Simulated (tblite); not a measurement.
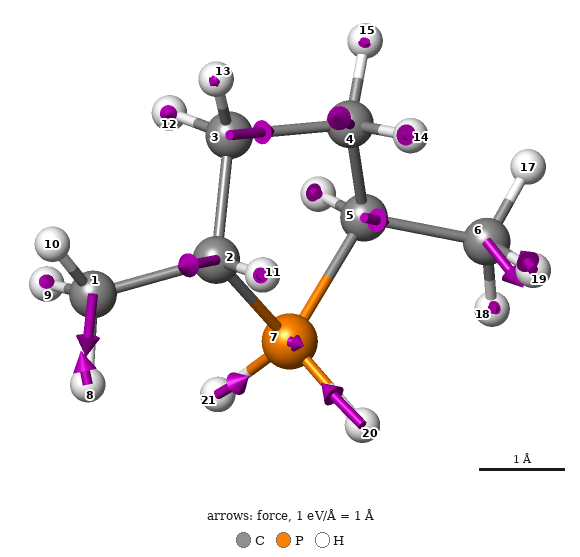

Starting geometry of C₆H₁₄P (charge +1) with the computed forces as purple arrows. Style: ball-and-stick. Shown at a tilt.

All numbers below come from GFN2-xTB geometry optimisation, gas phase (tblite 0.8.0). 

Question: Is this structure relaxed? If not, where do the atoms go?

Answer: It isn't relaxed: the largest force vector, on a C atom, is 0.87 eV/Å. The final displacements follow the starting forces only in part (cosine between the two patterns 0.51). The energy falls by 2.66 kcal/mol in 20 geometry steps. The atom that moves furthest after the best rigid fit is an H atom (0.075 Å). By element the largest moves are H 0.075 Å, P 0.054 Å, C 0.049 Å. Among the contacts that change: H–P 1.417 → 1.376 Å, C–C 1.523 → 1.542 Å, C–C 1.537 → 1.526 Å, C–C 1.515 → 1.525 Å. Among the angles between lasting bonds that change: C–P–C 94.2° → 98.5°, C–C–P 105.7° → 102.0°, H–P–H 107.9° → 105.6°. The run took 0.24 s on 1 thread of Arm Neoverse N1, on a shared host.
